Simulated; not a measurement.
# Te2Mo (slab): what the fields show

Input file:

```
crystal:
  lattice:
    - [3.5404929454, 0.0, 0.0]
    - [-1.7702464727, 3.0661568327, 0.0]
    - [0.0, 0.0, 45.5343651168]
  atoms:
    - { symbol: Mo, position: [0.3333333333, 0.6666666667, 0.2295000136] }
    - { symbol: Te, position: [0.6666666667, 0.3333333333, 0.2689414205] }
    - { symbol: Te, position: [0.6666666667, 0.3333333333, 0.1901241041] }
    - { symbol: Mo, position: [0.6666666667, 0.3333333333, 0.3854201665] }
    - { symbol: Te, position: [0.3333333333, 0.6666666667, 0.4247960761] }
    - { symbol: Te, position: [0.3333333333, 0.6666666667, 0.3459787596] }
  periodic: [true, true, false]
kpoints:
  mp_grid: { grid: [12, 12, 1] }
  band_path:
    path:
      - [0, 0, 0]
      - [0.5, 0, 0]
      - [0.3333333333333, 0.3333333333333, 0]
      - [0, 0, 0]
    npoints: 10
hamiltonian:
  xc: pbe
scf:
  occupations: { method: fermi_dirac, width: 0.02 }
  n_extra_bands: 5
output:
  forces: true
  stress: true
  eigenvalues: true
  write_density: true
  write_potential: true
  elf: true
  volumetric_format: npy
```

Launched as:

```sh
dft run input.yaml --threads 4 --pin off --max-ram 5529MiB --backend cpu --events-out ev --progress --plain --runs-dir out
```

Started from the bilayer, stacking AA' prototype, which need not be the ambient phase; computed without spin polarisation.

These are results of DFT, PBE, plane waves, PAW, not measurements.

Core electrons are frozen (PAW), and the valence fields are smoothed inside the atomic spheres.

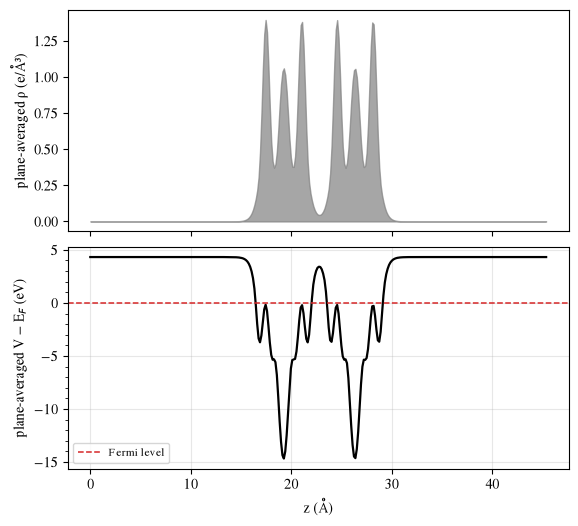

Figure 1. Plane average of the electrostatic potential (local pseudopotential plus Hartree) felt by an electron and of the valence electron density across the slab.

> How far above the Fermi level of the calculation is the vacuum level?

4.3 eV. The slab has a gap, so the Fermi level lies inside it and this isn't a work function in the metallic sense.

> How thick is the slab, and how wide the vacuum?

The outermost nuclei are 10.7 Å apart, in 6 atomic planes; the vacuum between periodic images is 34.8 Å wide.

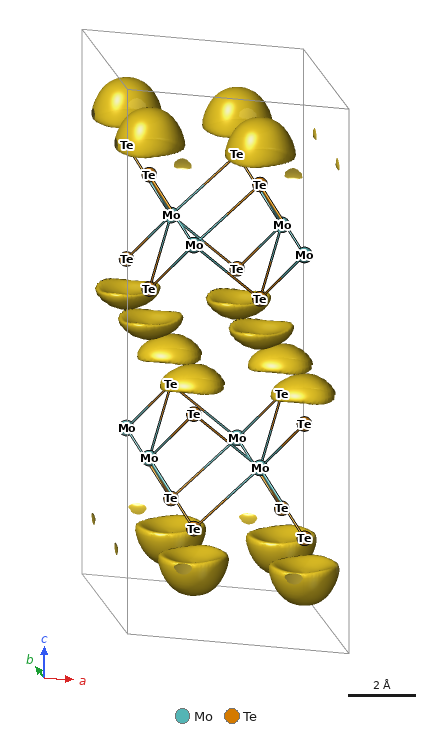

Figure 2. Isosurface of the ELF at 0.7 (yellow), seen slightly off an axis. Core shells and regions of very low density are left out. Sticks mark near contacts.

> Where are the electrons localised?

The surface consists of four lobes on Te, pointing away from the bonds (lone pairs), counted in one cell of 6 atoms. Counts are for one cell; the picture repeats the cell along the surface.


Te–Mo (2.72 Å): the ELF is about 0.55 at the midpoint.

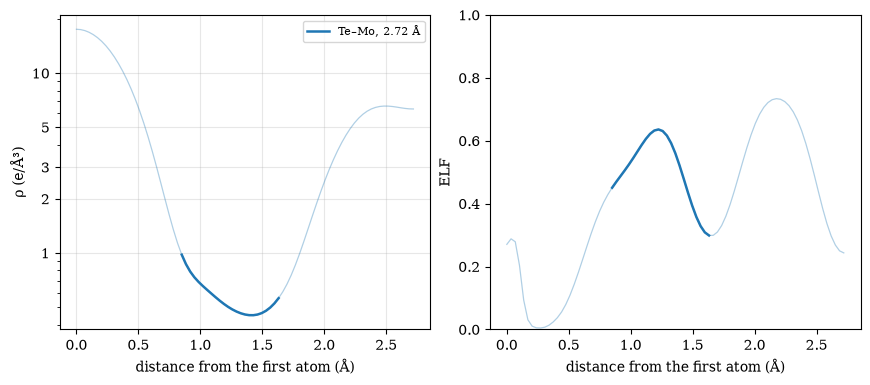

Figure 3. Valence pseudo-density and ELF along straight lines between neighbouring atoms. Thin, pale parts lie inside the atomic spheres.

> What can be read from the curves?

Te–Mo (2.72 Å): the density is about 0.45 e/Å³ at the midpoint; the ELF is about 0.55 at the midpoint.

Run time: the PBE band structure behind this (6 atoms in its input) needed 16 s on 4 threads of Arm Neoverse V1, with a peak memory of 1.2 GiB. The host was shared with other jobs. The program was a development build.
